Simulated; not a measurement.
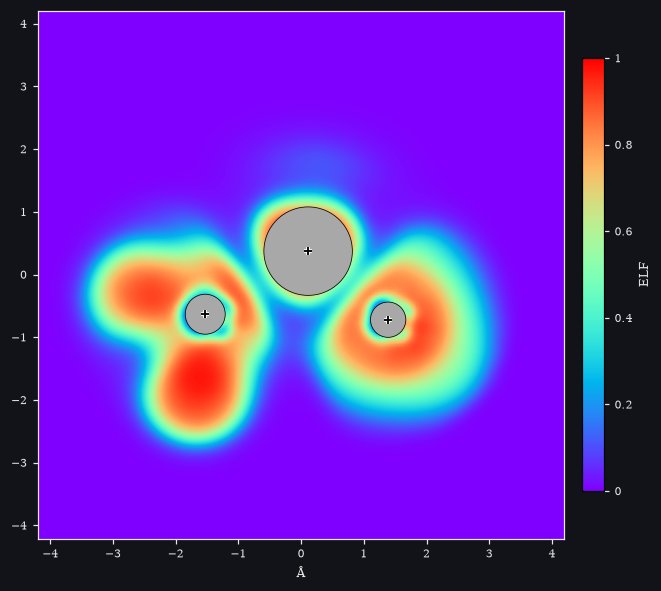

The ELF on a plane through atoms (crosses mark nuclei in the plane; grey discs cover the cores).

The calculation used isolated molecule in a Gaussian basis; Kohn-Sham density functional theory, functional PBE0.

Candidates:
A. HI3OTi
B. CH5MoNO3
C. B2Cl4H2O2

Question: Which system is this?

Answer: Candidate B: CH5MoNO3 on the plane of atoms N3, Mo2 and O5, which holds Mo, N and O. Mo–O (1.68 Å): the ELF peaks at about 0.80 in the valence shell of O, 0.5 Å from its nucleus, and drops to about 0.40 between the two atoms. Mo–N (1.92 Å): the ELF peaks at about 0.85 in the valence shell of N, 0.6 Å from its nucleus, and is about 0.35 at the midpoint.

Time and hardware: 3 timed runs behind this (inputs of 6 to 11 atoms) took 6.6 to 15 s of wall time each, on 2 threads of Arm Neoverse V1 or Arm Neoverse V2. The hosts were shared with other jobs. The program was a development build.
